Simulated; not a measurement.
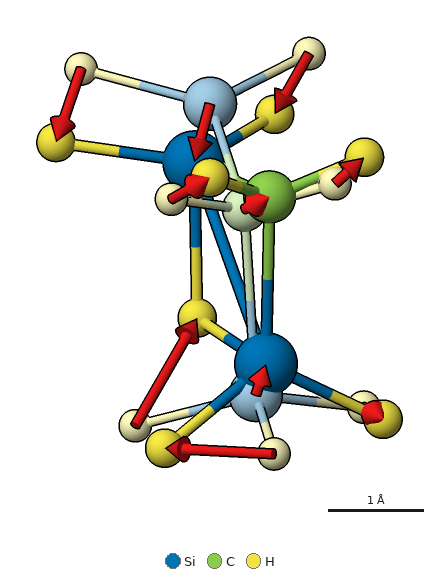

This is a relaxation of CH₇Si₂ (charge +1). The starting structure is drawn faded, the final one solid; red arrows show the displacements, at their true length. The two geometries are superimposed by the best rigid fit.

A ball-and-stick model, seen from a free direction.

Computed with an electronic-structure code, RKS PBE0-D4/def2-TZVP. Set-up: force threshold 0.005 eV/Å; at most 200 steps.

### Describe the change and its energy.

The atom that moves furthest after the best rigid fit is an H atom (1.50 Å). By element the largest moves are H 1.50 Å, Si 0.64 Å, C 0.41 Å. Some distances before and after: H–Si 3.503 → 1.686 Å, Si–Si 3.276 → 2.486 Å, H–Si 1.460 → 1.686 Å, C–Si 1.997 → 1.857 Å. New bonds form, among them: H–Si (3.50 → 1.69 Å). Bond angles that change, for instance: Si–C–Si 117.0° → 84.0°, H–Si–H 114.6° → 98.6°, C–Si–H 104.5° → 118.5°. After 20 accepted moves (21 points after the start) the energy has fallen by 16.5 kcal/mol. The largest force component goes from 1.6 to 0.0032 eV/Å. The line search rejected the trial step at point 19 of the run, counted from 0. The forces were under the threshold at step 7 (counted from 0), but the run went on from there. Cost: 56 s on 2 threads of Arm Neoverse V2 (shared host).
